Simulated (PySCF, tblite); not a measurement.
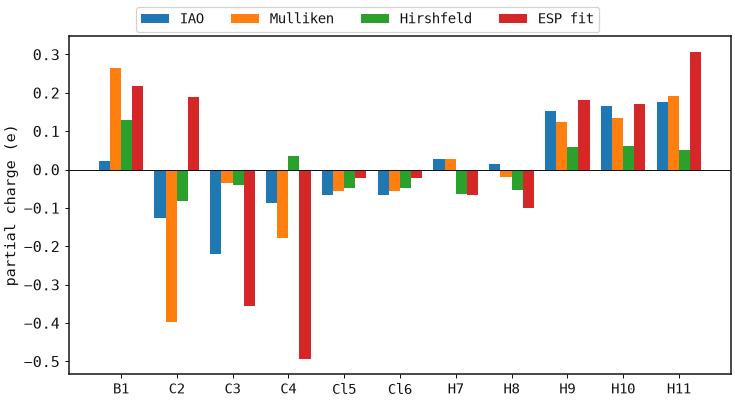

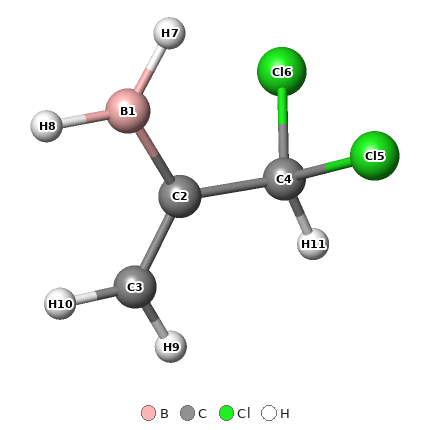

Atomic charges of C₃H₅BCl₂, SMILES BC(=C)C(Cl)Cl by 4 schemes, PBE0/pcSseg-1 with PySCF, at a GFN2-xTB geometry (a minimum by its frequencies).

> Which atom is the most negative in each scheme?

IAO: C3 (−0.22 e); Mulliken: C2 (−0.40 e); Hirshfeld: C2 (−0.08 e); ESP fit: C4 (−0.49 e).

> On which atom do the schemes disagree most?

On C2: IAO −0.13, Mulliken −0.40, Hirshfeld −0.08, ESP fit 0.19 e.

Caveats: the tight-binding geometry is rougher than a DFT one and adds to the error; one conformer of a flexible molecule.
